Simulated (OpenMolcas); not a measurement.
# One shape, several levels: [SiH3]+ (SMILES [SiH3+])

We compute a comparison of 3 runs (B3LYP/3-21G, UPBE/3-21G, CCSD(T)/3-21G) of [SiH3]+. 

Program for the calculation: OpenMolcas 26.06.

**1. The molecule**

[SiH3]+: 4 atoms, total charge +1, spin state singlet. As SMILES, `[SiH3+]`. The Si1–H4 distance was set to 2.576 Å, away from the relaxed value. At this shape a bond of the SMILES string is far longer than usual.

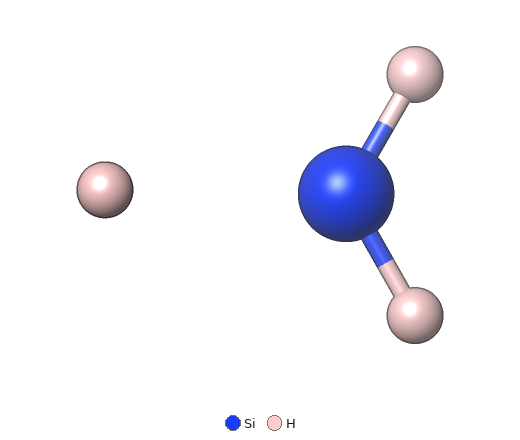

Viewed from a chosen angle; silicon blue, hydrogen pink.

**2. A single-point energy at B3LYP/3-21G (run 1)**

The input, job.inp:

```
>>> EXPORT MOLCAS_PRINT=2
&GATEWAY
BasLib=$CurrDir
Coord
4
bohr
Si     0.80572064    -1.12205512     1.56339499
H      2.10377351     0.15426590     3.66666017
H      0.58197706    -3.89466129     1.54468670
H     -1.07430930     1.49609617    -2.08455689
Basis=3-21G
Group=NoSym
&SEWARD
GridInput
Grid=UltraFine
End of Grid
&SCF
Charge=1
KSDFT=B3LYP
Thresholds=1e-10 1e-07 1e-07 1e-05
PrOrbitals=1 1
```

The basis set 3-21G is read from a file made from the Basis Set Exchange's data (not shown).

Command:

```console
$ export MOLCAS_MEM=1860
$ pymolcas job.inp > job.log
```

Output:

```text
--- Start Module: gateway ---
[...]
--- Stop Module: gateway /rc=_RC_ALL_IS_WELL_ ---
--- Start Module: seward ---
[...]
      Basis functions           19
--- Stop Module: seward /rc=_RC_ALL_IS_WELL_ ---
--- Start Module: scf ---
[...]
       Convergence after  15 Iterations
[...]
::    Total KS-DFT energy                            -289.2910497550
[...]
      Total spin, S                                     0.0000000000
[...]
      Total electronic charge=   16.000000
      Total            charge=    1.000000
[...]
      Dipole Moment (debye):
      Origin of the operator (angstrom)=    0.4125   -0.5745    0.8004
                   X= -3.9313E-01               Y=  5.4749E-01               Z= -7.6281E-01           Total=  1.0179E+00
      Center of Charge (angstrom)
[...]
--- Stop Module: scf /rc=_RC_ALL_IS_WELL_ ---
[...]
```

It took 4.8 s on 1 thread of Arm Neoverse V1, shared host; peak memory 0.37 GiB.

**3. The energy at UPBE/3-21G (run 2)**

The input, job.inp:

```
&GATEWAY
  BasLib
  $CurrDir
  Coord
  4
  bohr
  Si     0.80572064    -1.12205512     1.56339499
  H      2.10377351     0.15426590     3.66666017
  H      0.58197706    -3.89466129     1.54468670
  H     -1.07430930     1.49609617    -2.08455689
  Basis
  3-21G
  Group
  NoSym

&SEWARD
  GridInput
  Grid=UltraFine
  End of Grid

&SCF
  UHF
  Charge
  1
  KSDFT
  PBE
  Thresholds
  1e-10 1e-07 1e-07 1e-05
  Scramble
  0.25
  PrOrbitals
  1 1
```

The basis set 3-21G is read from a file made from the Basis Set Exchange's data (not shown).

Command:

```console
$ export MOLCAS_MEM=1860
$ pymolcas job.inp > job.log
```

Output:

```text
--- Start Module: gateway ---
[...]
--- Stop Module: gateway /rc=_RC_ALL_IS_WELL_ ---
--- Start Module: seward ---
[...]
      Basis functions           19
--- Stop Module: seward /rc=_RC_ALL_IS_WELL_ ---
--- Start Module: scf ---
[...]
       Convergence after  24 Iterations
[...]
::    Total KS-DFT energy                            -289.1118267049
[...]
      Total spin, S                                    -0.0000000000
[...]
      Total electronic charge=   16.000000
      Total            charge=    1.000000
[...]
      Dipole Moment (debye):
      Origin of the operator (angstrom)=    0.4125   -0.5745    0.8004
                   X= -3.6417E-01               Y=  5.0717E-01               Z= -7.0663E-01           Total=  9.4296E-01
      Center of Charge (angstrom)
[...]
--- Stop Module: scf /rc=_RC_ALL_IS_WELL_ ---
[...]
```

Run time: 8.4 s. Hardware: 1 thread of Arm Neoverse V1, shared host; peak memory 0.37 GiB.

**4. A single-point energy at CCSD(T)/3-21G (run 3)**

The input, job.inp:

```
>>> EXPORT MOLCAS_PRINT=2

&GATEWAY
 BasLib=$CurrDir
 Coord
 4
 bohr
 Si     0.80572064    -1.12205512     1.56339499
 H      2.10377351     0.15426590     3.66666017
 H      0.58197706    -3.89466129     1.54468670
 H     -1.07430930     1.49609617    -2.08455689
 Basis=3-21G
 Group=NoSym

&SEWARD

&SCF
 Charge=1
 Thresholds=1e-10 1e-07 1e-07 1e-05
 PrOrbitals=1 1

&RASSCF
 FileOrb=$Project.ScfOrb
 Spin=1
 Nactel=0 0 0
 Inactive=8
 Ras2=0
 OutOrbitals=Canonical
 OrbListing=Nothing

&MOTRA
 JobIph
 Frozen=5

&CCSDT
 CCT
 Triples=2
 Iterations=80
 Accuracy=1e-08
 Extrapolation=5 4
```

The basis set 3-21G is read from a file made from the Basis Set Exchange's data (not shown).

Command:

```console
$ export MOLCAS_MEM=1860
$ pymolcas job.inp > job.log
```

Output:

```text
--- Start Module: gateway ---
[...]
--- Stop Module: gateway /rc=_RC_ALL_IS_WELL_ ---
[...]
      Basis functions           19
[...]
       Convergence after  12 Iterations
[...]
::    Total SCF energy                               -288.6680607277
[...]
      Total spin, S                                     0.0000000000
[...]
      Number of active orbitals                  0
[...]
      Spin quantum number                      0.0
[...]
      Active orbitals                            0
[...]
      Number of CSFs                             1
[...]
      Number of root(s) required                 1
[...]
      Convergence after  4 iterations
[...]
      Natural orbitals and occupation numbers for root  1
      ************************************************************************************************************************
      *                                                    Final results                                                     *
      ************************************************************************************************************************
[...]
::    RASSCF root number  1 Total energy:   -288.66806073
[...]
      Total electronic charge=   16.000000
      Total            charge=    1.000000
[...]
      Dipole Moment (debye):
      Origin of the operator (angstrom)=    0.4125   -0.5745    0.8004
                   X= -5.3726E-01               Y=  7.4824E-01               Z= -1.0425E+00           Total=  1.3911E+00
      Center of Charge (angstrom)
[...]
--- Start Module: motra ---
[...]
--- Stop Module: motra /rc=_RC_ALL_IS_WELL_ ---
--- Start Module: ccsdt ---
[...]
      Convergence after                    15  Iterations
      Total energy (diff) :    -288.77113559      -0.00000001
[...]
 METHOD                       : CCSD+T(CCSD)+<T3(1)WT1> = CCSD(T)
[...]
       CCSD     =      -288.7711355932983
[...]
```

Run time: 2.2 s. Hardware: 1 thread of Arm Neoverse V1, shared host; peak memory 0.37 GiB.

**5. Overview of the runs**

| run | level | scramble | integration grid | energy (Eh) | HOMO energy (eV) | LUMO energy (eV) | HOMO–LUMO gap (eV) | wall time |
| --- | --- | --- | --- | --- | --- | --- | --- | --- |
| 1 | B3LYP/3-21G | – | UltraFine | -289.291050 | -14.44 | -10.41 | 4.04 | 4.8 s |
| 2 | UPBE/3-21G | 0.25 | UltraFine | -289.111827 | -13.67 | -11.17 | 2.50 | 8.4 s |
| 3 | CCSD(T)/3-21G | – | – | -288.773505 | -16.53 | -6.61 | 9.92 | 2.2 s |

**6. Summary of results**

| quantity | value |
| --- | --- |
| run 3: total energy | -288.77350 Eh |
| run 3: HOMO energy (Hartree–Fock orbitals) | -16.53 eV |
| run 3: LUMO energy (Hartree–Fock orbitals) | -6.61 eV |
| run 3: HOMO–LUMO gap (Hartree–Fock orbitals) | 9.92 eV |
| run 3: correlation energy (5 core orbitals frozen) | -105.4 mEh |
| run 3: (T) correction | -2.37 mEh |

Totals of different functionals can't be ranked against each other. All runs together took 15 s, the longest 8.4 s.
